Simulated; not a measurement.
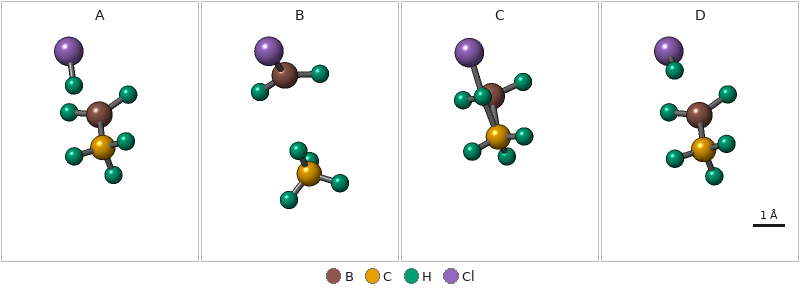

4 geometries from a converged minimum-energy path of CH₆BCl, made up at the start of CH5B and HCl, shuffled. A ball-and-stick model, seen from a free direction.

These are results of an electronic-structure code, RKS CAM-B3LYP/6-31G*, not measurements. Settings: 7 movable images; climbing image; force threshold 0.05 eV/Å; iteration limit 60; starting path through a guess of the saddle point.

### Which frame is the top of the path?

C. In order along the path, whose images run from 0 to 8: D (image 0, 0.0 kcal/mol), A (image 1, +0.6 kcal/mol), C (image 3, +18.5 kcal/mol), B (image 8, −27.3 kcal/mol). Breaking: B–C (1.56 → 3.52 Å), Cl–H (1.29 → 3.43 Å). Forming: B–Cl (2.95 → 1.75 Å), C–H (3.32 → 1.09 Å).

Limits of the set-up: the start holds two separate molecules, 3.0 Å apart at their closest, whose relative position is a soft coordinate and is computed without a dispersion correction.

The run took 2.2 min on 2 threads of Arm Neoverse V1 (shared host), peak memory 0.13 GiB.
